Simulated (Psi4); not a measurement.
# AlI (iodoaluminum) at B2PLYP/def2-SVP (density fitting, core potential, density fitting for correlation, sweep point 2)

Aim: the energy change on altering one bond length of AlI (iodoaluminum) at B2PLYP/def2-SVP (density fitting, core potential, density fitting for correlation, sweep point 2), from 2 runs. 

The calculation is run with Psi4 1.11.

### Step 1. The molecule

AlI: 2 atoms, total charge 0, spin state singlet. SMILES: `[Al][I]`. Geometry: the measured bond length.

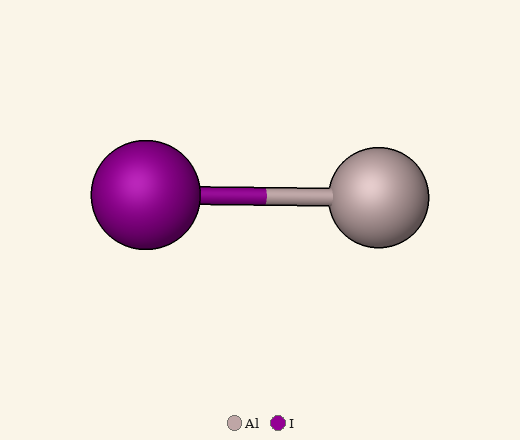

Viewed from a chosen angle; aluminium light grey, iodine purple.

### Step 2. A single-point energy at B2PLYP/def2-SVP (density fitting, core potential, density fitting for correlation, sweep point 2)

Input file ali.py:

```python
import psi4

psi4.set_memory('1600 MB')
psi4.set_num_threads(1)
psi4.set_output_file('psi4.out', False)

mol = psi4.geometry("""
0 1
Al     0.00000000     0.00000000     0.00000000
I      0.00000000     0.00000000     4.79442793
units bohr
symmetry c1
""")

options = {'puream': True, 'scf_type': 'df', 'dft_radial_points': 99, 'dft_spherical_points': 590, 'num_frozen_docc': 9}
psi4.set_options(options)

e_tot, wfn = psi4.energy("b2plyp/def2-SVP", return_wfn=True)
print('E =', round(e_tot, 9))
```

Run with:

```console
$ python ali.py
```

psi4.out, shortened:

```text
[...]
    !!!  WARNING: ECP capability is in beta. Please check occupations closely.  !!!
[...]
  Running in c1 symmetry.
[...]
  Nuclear repulsion =   67.787023758640586
[...]
  Multiplicity = 1
[...]
  Nalpha       = 19
  Nbeta        = 19
[...]
    Number of basis functions: 44
[...]
   @DF-RKS iter   1:  -539.45516365243839   -3.23821e+00   1.15057e-02 ADIIS/DIIS
[...]
   @DF-RKS iter   8:  -539.64041495384447   -3.16185e-08   3.69227e-07 DIIS
[...]
    Orbital Energies [Eh]
    ---------------------
    Doubly Occupied:
       1A    -57.088496     2A     -7.193964     3A     -5.143854
       4A     -5.139806     5A     -5.139806     6A     -4.487558
       7A     -2.941186     8A     -2.941186     9A     -2.939132
      10A     -2.046384    11A     -2.044584    12A     -2.044584
      13A     -2.040788    14A     -2.040787    15A     -0.763108
      16A     -0.417085    17A     -0.312178    18A     -0.312178
      19A     -0.272141
[...]
  @DF-RKS Final Energy:  -539.64041495384447
   => Energetics <=
    Nuclear Repulsion Energy =             67.7870237586405864
    One-Electron Energy =                -990.3528713396152625
    Two-Electron Energy =                 402.5004010120618432
    DFT Exchange-Correlation Energy =     -19.5749683849315623
    Empirical Dispersion Energy =           0.0000000000000000
    VV10 Nonlocal Energy =                  0.0000000000000000
    Total Energy =                       -539.6404149538444699
[...]
 Multipole Moments:
 ------------------------------------------------------------------------------------
     Multipole            Electronic (a.u.)      Nuclear  (a.u.)        Total (a.u.)
 ------------------------------------------------------------------------------------
 L = 1.  Multiply by 2.5417464519 to convert [e a0] to [Debye]
 Dipole X            :         -0.0000000            0.0000000           -0.0000000
 Dipole Y            :         -0.0000000            0.0000000           -0.0000000
 Dipole Z            :         29.6427610          -30.3836614           -0.7409003
 Magnitude           :                                                    0.7409003
[...]
```

The script printed:

```text
E = -539.694569407
```

Run time: 2 s. Hardware: 1 thread of Intel Xeon 6975P-C (Granite Rapids), shared host; peak memory 0.32 GiB.

### Step 3. The distorted shape at the same level

Input file ali.py:

```python
import psi4

psi4.set_memory(1600000000)
psi4.set_num_threads(1)
psi4.set_output_file('output.dat', False)

geom = psi4.geometry("""
0 1
Al     0.00000000     0.00000000    -2.39730278
I      0.00000000     0.00000000     4.79442793
units bohr
symmetry c1
""")

psi4.set_options({
    'puream': True,
    'scf_type': 'df',
    'dft_radial_points': 99,
    'dft_spherical_points': 590,
    'num_frozen_docc': 9,
})

e_tot = psi4.energy('b2plyp/def2-SVP', molecule=geom)
print('E =', round(e_tot, 9))
for k, v in sorted(psi4.core.scalar_variables().items()):
    print(f'{k:45s} {v:18.10f}')
```

Run with:

```console
$ python ali.py
```

output.dat, shortened:

```text
[...]
    !!!  WARNING: ECP capability is in beta. Please check occupations closely.  !!!
[...]
  Running in c1 symmetry.
[...]
  Nuclear repulsion =   45.190791077326089
[...]
  Multiplicity = 1
[...]
  Nalpha       = 19
  Nbeta        = 19
[...]
    Number of basis functions: 44
[...]
   @DF-RKS iter   1:  -539.32755498142387   -3.45603e+00   1.25898e-02 DIIS/ADIIS
[...]
   @DF-RKS iter  10:  -539.57476424012896   -2.60857e-08   1.63399e-07 DIIS
[...]
    Orbital Energies [Eh]
    ---------------------
    Doubly Occupied:
       1A    -57.178207     2A     -7.121983     3A     -5.072986
       4A     -5.066926     5A     -5.066926     6A     -4.572257
       7A     -3.025077     8A     -3.025077     9A     -3.023493
      10A     -1.974231    11A     -1.972386    12A     -1.972386
      13A     -1.966897    14A     -1.966896    15A     -0.670481
      16A     -0.419023    17A     -0.243903    18A     -0.234154
      19A     -0.234154
[...]
  @DF-RKS Final Energy:  -539.57476424012896
   => Energetics <=
    Nuclear Repulsion Energy =             45.1907910773260895
    One-Electron Energy =                -946.0573647100675316
    Two-Electron Energy =                 380.8278309198779539
    DFT Exchange-Correlation Energy =     -19.5360215272655715
    Empirical Dispersion Energy =           0.0000000000000000
    VV10 Nonlocal Energy =                  0.0000000000000000
    Total Energy =                       -539.5747642401290705
[...]
 Multipole Moments:
 ------------------------------------------------------------------------------------
     Multipole            Electronic (a.u.)      Nuclear  (a.u.)        Total (a.u.)
 ------------------------------------------------------------------------------------
 L = 1.  Multiply by 2.5417464519 to convert [e a0] to [Debye]
 Dipole X            :         -0.0000004            0.0000000           -0.0000004
 Dipole Y            :          0.0000008            0.0000000            0.0000008
 Dipole Z            :         41.6605520          -45.5760549           -3.9155029
 Magnitude           :                                                    3.9155029
[...]
```

Standard output:

```text
E = -539.627339967
B2PLYP DOUBLE-HYBRID CORRECTION ENERGY             -0.0525757273
B2PLYP TOTAL ENERGY                              -539.6273399674
CURRENT ENERGY                                   -539.6273399674
CURRENT REFERENCE ENERGY                         -539.5747642401
DD SOLVATION ENERGY                                 0.0000000000
DFT FUNCTIONAL TOTAL ENERGY                      -539.5747642401
DFT TOTAL ENERGY                                 -539.6273399674
DFT VV10 ENERGY                                     0.0000000000
DFT XC ENERGY                                     -19.5360215273
DOUBLE-HYBRID CORRECTION ENERGY                    -0.0525757273
GRID ELECTRONS ALPHA                               19.0000000431
GRID ELECTRONS BETA                                19.0000000431
GRID ELECTRONS TOTAL                               38.0000000861
NUCLEAR REPULSION ENERGY                           45.1907910773
ONE-ELECTRON ENERGY                              -946.0573647101
PCM POLARIZATION ENERGY                             0.0000000000
PE ENERGY                                           0.0000000000
SCF ITERATION ENERGY                             -539.5747642401
SCF ITERATIONS                                     10.0000000000
SCF TOTAL ENERGY                                 -539.5747642401
TWO-ELECTRON ENERGY                               380.8278309199
XC GRID RADIAL POINTS                              99.0000000000
XC GRID SPHERICAL POINTS                          590.0000000000
XC GRID TOTAL POINTS                           106931.0000000000
```

Run time: 2.1 s. Hardware: 1 thread of Intel Xeon 6975P-C (Granite Rapids), shared host; peak memory 0.31 GiB.

### Step 4. Results

Level: B2PLYP/def2-SVP (density fitting, core potential, density fitting for correlation, sweep point 2), 9 core orbitals frozen.

```
                                                          quantity          value
                                         first shape: total energy  -539.69457 Eh
                    first shape: HOMO energy (SCF part's orbitals)       -7.41 eV
                    first shape: LUMO energy (SCF part's orbitals)       -0.87 eV
                  first shape: HOMO–LUMO gap (SCF part's orbitals)        6.54 eV
                                     distorted shape: total energy  -539.62734 Eh
                distorted shape: HOMO energy (SCF part's orbitals)       -6.37 eV
                distorted shape: LUMO energy (SCF part's orbitals)       -2.35 eV
              distorted shape: HOMO–LUMO gap (SCF part's orbitals)        4.02 eV
energy change with the Al1–I2 bond stretched from 2.537 to 3.806 Å       1.829 eV
```

With the Al1–I2 bond stretched from 2.537 to 3.806 Å the energy rises by 1.83 eV (42 kcal/mol). The first shape isn't relaxed at this level, so the change isn't measured from a minimum.
